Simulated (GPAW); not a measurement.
# Ballistic transport through an Al chain with one Zn atom in line, cheap and dear, part 2 of 2

How well does an Al chain with one Zn atom in line conduct at low bias, and how far do basis and functional move the answer?

GPAW 26.7.0; GPAW LCAO, PAW setups; Landauer transmission from Green's functions with principal layers (ASE), zero bias.

So far, transmission at the Fermi level (one spin): step 2 (GPAW, dzp, PBE, GPAW) 1.18; step 3 (basis szp(dzp), PBE, GPAW) 1.13; step 4 (basis sz(dzp), PBE, GPAW) 1.06; step 5 (LDA) 1.22.

## (7) Comparison (continued)

Ladder, by row:

```
   step  code  T at the Fermi level (sum over the listed spins)  conductance (G0)  r.m.s. T(E) from the first  wall time (s)  peak memory (GiB)  threads
    dzp  GPAW                                             1.184              1.15                           0          47.99               1.05        1
    szp  GPAW                                              1.13             1.095                      0.1948          31.61               1.03        1
     sz  GPAW                                             1.062             1.029                      0.3519          21.03               0.93        1
dzp-LDA  GPAW                                             1.221             1.187                      0.1645          38.29               1.05        1
```

Transmission, zone mean, sum over the listed spins against energy, zero at the Fermi level:

```
energy (eV)      dzp      szp       sz  dzp-LDA
    -2.0000    0.906    0.916    0.707    0.899
    -1.7500    0.845    0.845    0.163    0.841
    -1.5000    0.696    0.606   7.9e-9    0.702
    -1.2500   7.5e-7   7.6e-8  9.4e-11   9.0e-7
    -1.0000   1.0e-9  2.3e-10  1.3e-11   1.3e-9
    -0.7500  7.8e-11  2.6e-11  4.9e-12  9.2e-11
    -0.5000  3.7e-11  9.0e-12  8.4e-12  4.1e-11
    -0.2500    0.611    0.550    0.545    0.630
     0.0000     1.18     1.13     1.06     1.22
     0.2500     1.12     1.06    0.977     1.17
     0.5000     1.10     1.03    0.931     1.15
     0.7500     1.18     1.12     1.97     1.24
     1.0000     2.31     2.28     2.10     2.37
     1.2500     2.46     2.43     2.23     2.52
     1.5000     2.59     2.57     2.34     2.64
     1.7500     2.69     2.68     2.43     2.74
     2.0000     2.78     2.78     2.51     2.82
```

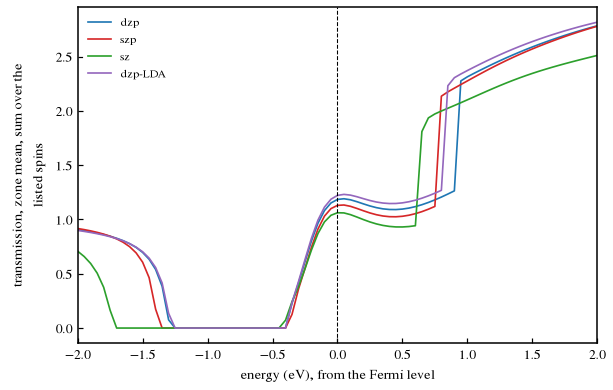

Transmission, zone mean, sum over the listed spins against energy.

## (8) Functional PBEsol

The functional moves levels against the Fermi level.

This step: GPAW LCAO, PAW setups; Landauer transmission from Green's functions with principal layers (ASE), zero bias (GPAW 26.7.0).

File run.py:

```python
import json
import numpy as np
from ase import Atoms
from ase.transport.calculators import TransportCalculator
from gpaw import GPAW, FermiDirac
from gpaw.lcao.tools import get_lcao_hamiltonian
from scipy.linalg import eigh

# The junction with lead layers at both ends, along the third cell vector
device = Atoms(
    ['Al', 'Al', 'Al', 'Al', 'Al', 'Al', 'Zn', 'Al', 'Al', 'Al', 'Al', 'Al', 'Al'],
    positions=[
        [4.50000, 4.50000, 1.20000],
        [4.50000, 4.50000, 3.60000],
        [4.50000, 4.50000, 6.00000],
        [4.50000, 4.50000, 8.40000],
        [4.50000, 4.50000, 10.80000],
        [4.50000, 4.50000, 13.20000],
        [4.50000, 4.50000, 15.69640],
        [4.50000, 4.50000, 18.19280],
        [4.50000, 4.50000, 20.59280],
        [4.50000, 4.50000, 22.99280],
        [4.50000, 4.50000, 25.39280],
        [4.50000, 4.50000, 27.79280],
        [4.50000, 4.50000, 30.19280]],
    cell=[[9.0, 0.0, 0.0], [0.0, 9.0, 0.0], [0.0, 0.0, 31.3928]],
    pbc=True)

# One principal layer of the lead: the first 4 atoms of the device
lead = Atoms(
    ['Al', 'Al', 'Al', 'Al'],
    positions=[
        [4.50000, 4.50000, 1.20000],
        [4.50000, 4.50000, 3.60000],
        [4.50000, 4.50000, 6.00000],
        [4.50000, 4.50000, 8.40000]],
    cell=[[9.0, 0.0, 0.0], [0.0, 9.0, 0.0], [0.0, 0.0, 9.6]],
    pbc=True)

settings = dict(mode='lcao', basis='dzp', xc='PBEsol', h=0.2,
                occupations=FermiDirac(0.1), maxiter=250,
                mixer=dict(beta=0.1, nmaxold=8, weight=100.0),
                convergence=dict(density=0.0001))
energies = np.arange(-2, 2 + 1e-9, 0.05)
eta = 0.0001
n1, n2 = 1, 1
# k and -k transmit alike, so half of the mesh across the current serves
mesh = [(i, j) for i in range(n1) for j in range(n2) if (i, j) <= (-i % n1, -j % n2)]
weights = np.array([1 if (i, j) == (-i % n1, -j % n2) else 2 for i, j in mesh]) / (n1 * n2)

# [... helper functions left out ...]
fermi_lead = ground_state(lead, (1, 1, 12), 'lead.txt')
fermi_device = ground_state(device, (1, 1, 3), 'device.txt')
# [... loop over the mesh left out, but for ...]
        # Shift the lead onto the potential of the device's first layer
        shift = ((H[:, 0, 0] - H0[:, 0, 0]) / S0[0, 0]).real.mean()
# [...]
kT = 8.617333e-5 * 500
bias = [0.1, 0.2, 0.5, 1.0, 1.5, 2.0]
# [... integrals and printing left out ...]
```

Command:

```
> OMP_NUM_THREADS=1 OPENBLAS_NUM_THREADS=1 python run.py
```

The program printed:

```text
FileNotFoundError: Could not find required PAW dataset file "Al.PBEsol".
```

The job ended after 0.62 s (1 thread of Arm Neoverse V2, shared host; peak memory 0.1 GiB).

The program refused the input before any cycle.

The program's message: “FileNotFoundError: Could not find required PAW dataset file "Al.PBEsol".”

## (9) Another change of settings

A last run, with other settings again.

run.py: that of step 8 with these lines changed.

```diff
@@ -39,4 +39,4 @@
 
-settings = dict(mode='lcao', basis='dzp', xc='PBEsol', h=0.2,
-                occupations=FermiDirac(0.1), maxiter=250,
+settings = dict(mode='lcao', basis='dzp', xc='PBE0', h=0.2,
+                occupations=FermiDirac(0.1), maxiter=100,
                 mixer=dict(beta=0.1, nmaxold=8, weight=100.0),
```

The program printed:

```text
gpaw.dft.LegacyGPAWError
```

Run time: 0.75 s. Hardware: 1 thread; peak memory 0.16 GiB.

The program refused the input before any cycle.

The fault put into the input: an unknown or unserved functional (xc = "PBE0").

## (10) Results

```
conductance                                        : 1.15 G₀
transmission at the Fermi level, mean of the spins : 1.18
thermopower                                        : -7.05 μV/K
```

What this shows: In the dzp basis the junction conducts 1.15 G₀ at 500 K, with T = 1.18 a spin at the Fermi level; the szp basis reaches that conductance within 10 %. At the Fermi level two eigenchannels carry the current (0.59 and 0.59). The negative thermopower says that the thermally weighted transmission is larger above the Fermi level, as for electron-like transport. Measured against the first run (dzp), the nearest curve is that of dzp-LDA (r.m.s. 0.16) and the farthest that of sz (0.35). Over the compared runs wall time goes from 21 s (sz) to 48 s (dzp), on a shared host. The geometry was built from estimated bond lengths and not relaxed, so the numbers describe this model structure. An evenly spaced straight chain is an idealisation: free chains tend to dimerise, zigzag or, where a band edge lies near the Fermi level, turn magnetic. The currents use the zero-bias T(E) throughout, which holds only while the bias is small against the distance to the nearest feature.

[Logs are printed without paths, hosts, clocks, repeated set-up lines and the standing remarks that a program may print on its own settings, such as how far it seeks lower states.]

[Hosts, paths, dates, database ids (printed as entryN), source tags and the programs' standing remarks are cut or masked in the printed files.]
